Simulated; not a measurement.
## Saddle-point search of CH5N

The run: saddle-point search of CH5N. Method and program: HF/STO-3G, RHF.

The geometry was optimised with HF/STO-3G. Figures and captions count atoms from 1; the log counts them from 0 in places.

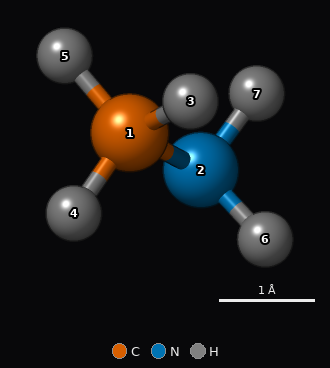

*The starting structure (ball-and-stick view, seen at a tilt; atoms are numbered from 1 in the order of the input).*

Input
```yaml
crystal:
  periodic: [false, false, false]
  atoms:
    - {symbol: C, position_ang: [-0.479530, -0.134203, -0.296474]}
    - {symbol: N, position_ang: [0.826550, 0.418324, 0.146002]}
    - {symbol: H, position_ang: [-0.950658, -0.791985, 0.438572]}
    - {symbol: H, position_ang: [-0.335027, -0.698793, -1.216129]}
    - {symbol: H, position_ang: [-1.162282, 0.687697, -0.505609]}
    - {symbol: H, position_ang: [1.433399, -0.382354, 0.387873]}
    - {symbol: H, position_ang: [0.667548, 0.901214, 1.045663]}
basis:
  gaussian:
    orbitals: STO-3G
hamiltonian:
  xc: hf
saddle:
  max_steps: 80
  final_atoms:
    - {symbol: C, position_ang: [-0.477439, -0.169813, -0.274303]}
    - {symbol: N, position_ang: [0.819560, 0.426496, 0.136756]}
    - {symbol: H, position_ang: [-1.186796, 0.629123, -0.483946]}
    - {symbol: H, position_ang: [-0.916699, -0.828654, 0.479293]}
    - {symbol: H, position_ang: [-0.332913, -0.744759, -1.187523]}
    - {symbol: H, position_ang: [1.453566, -0.352937, 0.378508]}
    - {symbol: H, position_ang: [0.662893, 0.917531, 1.032484]}
```

Machine: 1 thread of Arm Neoverse V1, 24 GiB of memory available, shared host.

Run as:
```bash
dft run input.yaml --threads 1 --pin off --max-ram 2610MiB --events-out events.jsonl --progress --plain --runs-dir runs
```

Output
```
Functional definition: HF
  name "HF"
  exchange = exact_x
  correlation = 0
219 factors; integrals over basis functions are off by at most 1.3e-5 eV
mean field evaluation 1: about -2558.0841 eV, gradient 1.3e1 eV
mean field evaluation 2: about -2558.1738 eV, gradient 1.3e1 eV
mean field evaluation 4: about -2558.7608 eV, gradient 8.4e-1 eV
mean field evaluation 8: about -2558.7645 eV, gradient 1.2e-5 eV
mean field -2558.76450634 eV, -94.0328612150 hartree, gradient 3.6e-5 eV, S^2 0.000000; 0 other end points of the search recorded, 0 dependent functions left out
the calculation of the forces begins
reference -2558.76450634 eV, -94.0328612150 hartree; 9, 9 occupied and 6, 6 virtual orbitals, 219 factors
221 factors; integrals over basis functions are off by at most 1.7e-5 eV
mean field evaluation 16: about -2558.7645 eV, gradient 1.3e-2 eV
mean field -2558.76448355 eV, -94.0328603777 hartree, gradient 3.6e-5 eV, S^2 0.000000; 0 other end points of the search recorded, 0 dependent functions left out
[... from here on the field's lines of each further geometry are left out, up to the last ...]
saddle end point (first): F+E_penalty+E_count = -2558.76450634 eV  max|allowed force component| = 4.212e-4 eV/Å  (24 SCF iters)
saddle end point (last): F+E_penalty+E_count = -2558.76448355 eV  max|allowed force component| = 6.746e-3 eV/Å  (24 SCF iters)
saddle step   1: F+E_penalty+E_count = -2558.58774034 eV  max|allowed force component| = 8.234e-1 eV/Å  curvature = -0.9615 eV/Å²  mode residual = 3.04e0 eV/Å² (by the climb's estimate)  Δτ_max = 0.0000 Å  (0 rotations, 1 force calls, 24 SCF iters)  cluster: 3 rotations left out, max|force component along them| = 3.771e-6 eV/Å
saddle step   2: F+E_penalty+E_count = -2558.63878216 eV  max|allowed force component| = 4.196e-1 eV/Å  curvature = -0.4927 eV/Å²  mode residual = 1.41e0 eV/Å² (by the climb's estimate)  Δτ_max = 0.0786 Å  (0 rotations, 1 force calls, 20 SCF iters)  cluster: 3 rotations left out, max|force component along them| = 3.474e-6 eV/Å
saddle step   3: F+E_penalty+E_count = -2558.64422898 eV  max|allowed force component| = 6.828e-2 eV/Å  curvature = -0.4978 eV/Å²  mode residual = 1.38e0 eV/Å² (by the climb's estimate)  Δτ_max = 0.0186 Å  (0 rotations, 1 force calls, 23 SCF iters)  cluster: 3 rotations left out, max|force component along them| = 3.569e-6 eV/Å
saddle step   4: F+E_penalty+E_count = -2558.64412703 eV  max|allowed force component| = 5.959e-2 eV/Å  curvature = -0.2295 eV/Å²  mode residual = 4.70e-1 eV/Å² (by the climb's estimate)  Δτ_max = 0.0099 Å  (0 rotations, 1 force calls, 22 SCF iters)  cluster: 3 rotations left out, max|force component along them| = 3.500e-6 eV/Å
saddle step   5: F+E_penalty+E_count = -2558.64423997 eV  max|allowed force component| = 4.968e-2 eV/Å  curvature = -0.4669 eV/Å² (error put at 0.0011; -0.4676 at half of saddle.amplitude)  mode residual = 9.14e-1 eV/Å²  Δτ_max = 0.0139 Å  (1 rotations, 11 force calls, 201 SCF iters)  cluster: 3 rotations left out, max|force component along them| = 3.415e-6 eV/Å
saddle search: the rotation starts from a random direction (saddle.seed = 0)
saddle search: the force at step 6 is within saddle.f_tol, and the search now checks the order of the point unasked, since it climbed between two end points, along a mode that its own estimate gave (saddle.final_atoms): at most 100 rotations across the mode and 206 force calls, two more next to a line or behind a second negative curvature, two more where it reads a positive, two for each turn that reads one and six more at each negative that it reads, and up to 22 at one that stands (24 where saddle.amplitude is under 0.005 Å), over each length that the point is read over (saddle.order_check: false declines the check)
the calculation of the forces begins
reference -2558.64413597 eV, -94.0284376856 hartree; 9, 9 occupied and 6, 6 virtual orbitals, 219 factors
219 factors; integrals over basis functions are off by at most 9.0e-6 eV
mean field -2558.64420737 eV, -94.0284403094 hartree, gradient 1.4e-5 eV, S^2 0.000000; 1 other end points of the search recorded, 0 dependent functions left out
the calculation of the forces begins
reference -2558.64420737 eV, -94.0284403094 hartree; 9, 9 occupied and 6, 6 virtual orbitals, 219 factors
saddle step   6: F+E_penalty+E_count = -2558.64420737 eV  max|allowed force component| = 6.025e-3 eV/Å  curvature = -0.5045 eV/Å² (error put at 0.0011; -0.5052 at half of saddle.amplitude)  mode residual = 7.00e-1 eV/Å²  Δτ_max = 0.0110 Å  (1 rotations, 30 force calls, 549 SCF iters)  order check (unasked): positive, curvature across the mode = +5.7919 eV/Å²; +5.6281 less its residual, +5.6276 less it at half of saddle.amplitude; error put at 0.0006 (21 force calls)  cluster: 3 rotations left out, max|force component along them| = 3.483e-6 eV/Å
saddle search: converged on a point 0.120 eV over the first end point and 0.120 eV over the last (a height may lie 4.5e-5 eV lower or 4.5e-5 eV higher, as its energies on support functions err as they are read and their second-order corrections leave open); that the paths down from it lead to those two is not shown, since the search did not follow them: a relaxation from the point displaced along its mode, and one against it, show where they lead (saddle.final_atoms)
Total energy: -2558.64420737 eV, -94.0284403094 hartree
Atom 0 at    -0.505042    -0.105409    -0.273604 Å, force    -0.000984    -0.001556    -0.001208 eV/Å
Atom 1 at     0.729890     0.524052     0.282059 Å, force    -0.000005    -0.000806     0.001532 eV/Å
Atom 2 at    -1.150684    -0.486038     0.516815 Å, force     0.000403    -0.000317    -0.000740 eV/Å
Atom 3 at    -0.267327    -0.932651    -0.941215 Å, force     0.000420    -0.000246     0.002224 eV/Å
Atom 4 at    -1.073822     0.630063    -0.843642 Å, force     0.002388     0.001609     0.001769 eV/Å
Atom 5 at     1.542083    -0.020804    -0.045273 Å, force    -0.003200     0.001991     0.002447 eV/Å
Atom 6 at     0.724902     0.390687     1.304758 Å, force     0.000978    -0.000675    -0.006025 eV/Å
Dipole moment:    -0.011170    -0.335954     0.095663 e Å
```

Trajectory as extended XYZ (Å, eV, eV/Å), 6 frames, from step=1 to step=6
```
7
Properties=species:S:1:pos:R:3:forces:R:3 step=1 energy=-2558.58774
C    -0.5018   -0.1322   -0.2634   -0.6329   0.2853  -0.4688
N     0.7160    0.5173    0.2755    0.8234  -0.1129   0.5330
H    -1.1897   -0.5118    0.4945    0.2913   0.1538   0.1950
H    -0.3118   -0.9556   -0.9544    0.3455   0.1256   0.1046
H    -1.0215    0.6499   -0.8179   -0.3937  -0.2977  -0.1480
H     1.5592    0.0119   -0.0361   -0.1467  -0.1114  -0.2220
H     0.7496    0.4203    1.3017   -0.2869  -0.0428   0.0061
7
Properties=species:S:1:pos:R:3:forces:R:3 step=2 energy=-2558.63878
C    -0.5064   -0.0948   -0.2769   -0.1399  -0.4196   0.0264
N     0.7270    0.5211    0.2852    0.2234   0.1916   0.0770
H    -1.1452   -0.4807    0.5200   -0.0295   0.0948  -0.1176
H    -0.2597   -0.9344   -0.9305   -0.0955   0.1301  -0.0094
H    -1.0863    0.6295   -0.8574    0.1867  -0.0481   0.1270
H     1.5421   -0.0175   -0.0473   -0.0762   0.0333  -0.0455
H     0.7285    0.3767    1.3069   -0.0688   0.0178  -0.0579
7
Properties=species:S:1:pos:R:3:forces:R:3 step=3 energy=-2558.64423
C    -0.5045   -0.1051   -0.2725   -0.0683  -0.0485  -0.0296
N     0.7274    0.5237    0.2856    0.0268   0.0558   0.0059
H    -1.1553   -0.4792    0.5170    0.0136  -0.0001  -0.0047
H    -0.2670   -0.9364   -0.9355   -0.0002  -0.0037   0.0160
H    -1.0700    0.6276   -0.8489    0.0036   0.0199  -0.0084
H     1.5420   -0.0099   -0.0519    0.0189  -0.0107  -0.0092
H     0.7274    0.3793    1.3060    0.0056  -0.0127   0.0300
7
Properties=species:S:1:pos:R:3:forces:R:3 step=4 energy=-2558.64413
C    -0.5049   -0.1053   -0.2736   -0.0061  -0.0057   0.0089
N     0.7293    0.5238    0.2825    0.0421  -0.0067   0.0450
H    -1.1513   -0.4848    0.5162   -0.0094  -0.0033   0.0158
H    -0.2679   -0.9333   -0.9395    0.0104  -0.0221  -0.0192
H    -1.0729    0.6294   -0.8444   -0.0083   0.0189  -0.0134
H     1.5430   -0.0187   -0.0473   -0.0388   0.0195   0.0224
H     0.7248    0.3887    1.3059    0.0101  -0.0006  -0.0596
7
Properties=species:S:1:pos:R:3:forces:R:3 step=5 energy=-2558.64424
C    -0.5048   -0.1055   -0.2743    0.0049   0.0057   0.0118
N     0.7316    0.5238    0.2787    0.0371  -0.0344   0.0290
H    -1.1466   -0.4916    0.5164   -0.0056  -0.0039   0.0045
H    -0.2676   -0.9289   -0.9462    0.0047  -0.0059  -0.0128
H    -1.0769    0.6316   -0.8385   -0.0054   0.0049  -0.0020
H     1.5422   -0.0303   -0.0397   -0.0368   0.0225   0.0191
H     0.7222    0.4007    1.3035    0.0012   0.0111  -0.0497
7
Properties=species:S:1:pos:R:3:forces:R:3 step=6 energy=-2558.64421
C    -0.5050   -0.1054   -0.2736   -0.0010  -0.0016  -0.0012
N     0.7299    0.5241    0.2821    0.0000  -0.0008   0.0015
H    -1.1507   -0.4860    0.5168    0.0004  -0.0003  -0.0007
H    -0.2673   -0.9327   -0.9412    0.0004  -0.0002   0.0022
H    -1.0738    0.6301   -0.8436    0.0024   0.0016   0.0018
H     1.5421   -0.0208   -0.0453   -0.0032   0.0020   0.0024
H     0.7249    0.3907    1.3048    0.0010  -0.0007  -0.0060
```

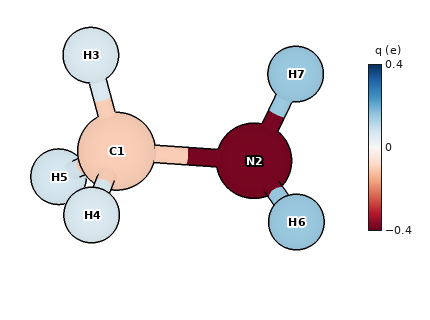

*Mulliken charges, as the colour of each atom (ball-and-stick view, seen at a tilt; atoms are numbered from 1 in the order of the input).*

By element: C −0.10, N −0.38 and H +0.06 to +0.15 e.

Summary

| quantity | value |
| --- | --- |
| outcome | converged |
| total energy | −94.028440 hartree |
| basis functions | 15 |
| largest force | 0.006 eV/Å |
| dipole moment | 1.68 D |
| wall time | 4.8 s |
| peak memory | 0.08 GiB |
